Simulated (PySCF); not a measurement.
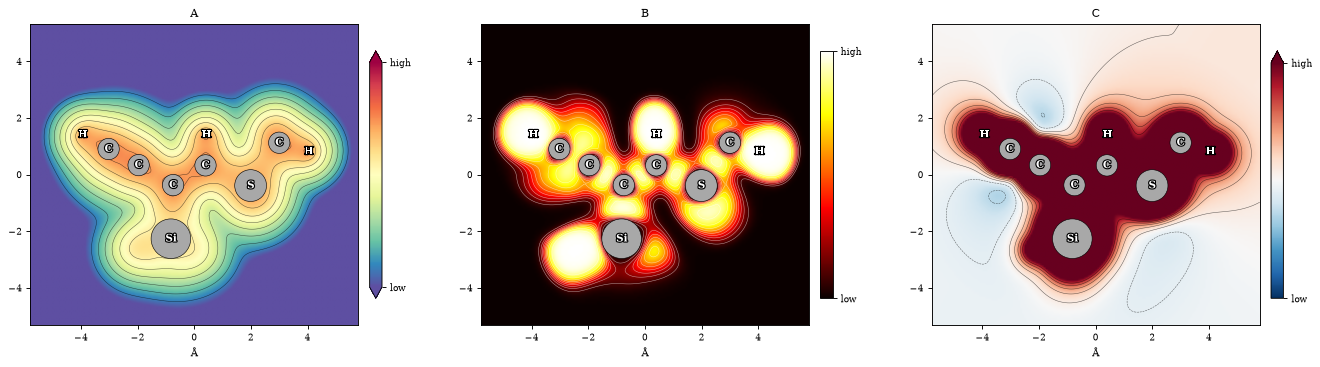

C7H8SSi (SMILES C#C[SiH2]/C(C#C)=C\SC): 3 fields on the plane of atoms S8, C9 and H17, with unlabelled colour scales. Grey discs cover the atomic cores.

Geometry: GFN2-xTB.

Level of theory: PBE0/pcSseg-1, SCF density, gas phase, non-relativistic in PySCF.

The panels show electron density, electron localisation function and electrostatic potential in some order. Assign them.

Panel A: electron density. Panel B: electron localisation function. Panel C: electrostatic potential (strongly positive close to the atoms, with negative regions outside electron-rich atoms). From the grid: C–C (1.20 Å): ρ at the midpoint is about 2.7 e/Å³; the ELF peaks at about 0.85 between the atoms: a short, multiple covalent bond. C–S (1.75 Å): ρ is about 1.4 e/Å³ halfway; the ELF peaks at about 0.95 between the atoms (localised, covalent bonding).

The PBE0/pcSseg-1 NMR shielding run behind this (17 atoms in its input) needed 49 s on one thread of Arm Neoverse V2, with a peak memory of 0.93 GiB. The host was shared with other jobs, which can slow a run.
